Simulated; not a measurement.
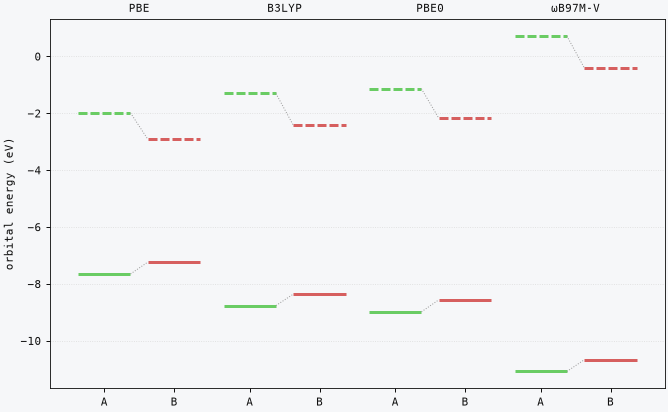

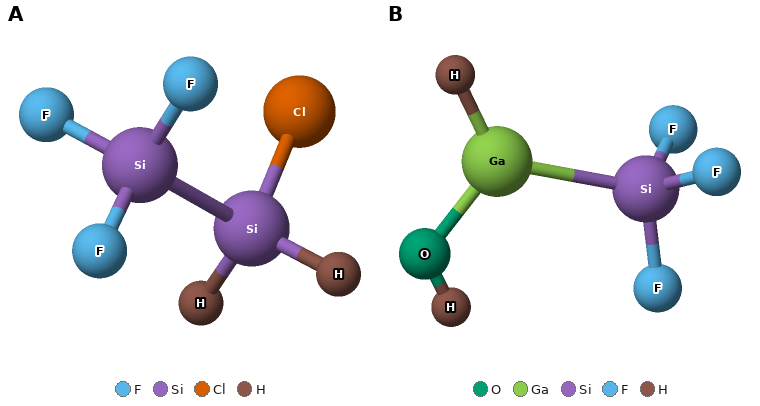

One change: A, Si₂H₂ClF₃ (SMILES F[Si](F)(F)[SiH2]Cl), becomes B, GaSiH₂OF₃ (SMILES [OH][GaH][Si](F)(F)F). SiH₂Cl (bound through Si) on Si is replaced by GaH₂O (bound through Ga). HOMO (solid) and LUMO (dashed) computed in def2-TZVPP at PBE0-D4/def2-TZVP geometries, both minima by their frequencies, gas phase. Empty levels above zero depend strongly on the basis.

What does the change do to HOMO and LUMO?

PBE: the HOMO rises by 0.42 eV, the LUMO falls by 0.93 eV, and the separation goes from 5.66 to 4.31 eV. B3LYP: the HOMO rises by 0.40 eV, the LUMO falls by 1.12 eV, and the separation goes from 7.46 to 5.93 eV. PBE0: the HOMO rises by 0.42 eV, the LUMO falls by 1.04 eV, and the separation goes from 7.85 to 6.38 eV. ωB97M-V: the HOMO rises by 0.41 eV, the LUMO falls by 1.12 eV, and the separation goes from 11.80 to 10.26 eV.

Do the functionals agree on the effect?

They agree on the direction for both levels; the HOMO shift lies between 0.40 and 0.42 eV and the LUMO shift between −1.12 and −0.93 eV, while the separations themselves differ by up to 6.1 eV between functionals.
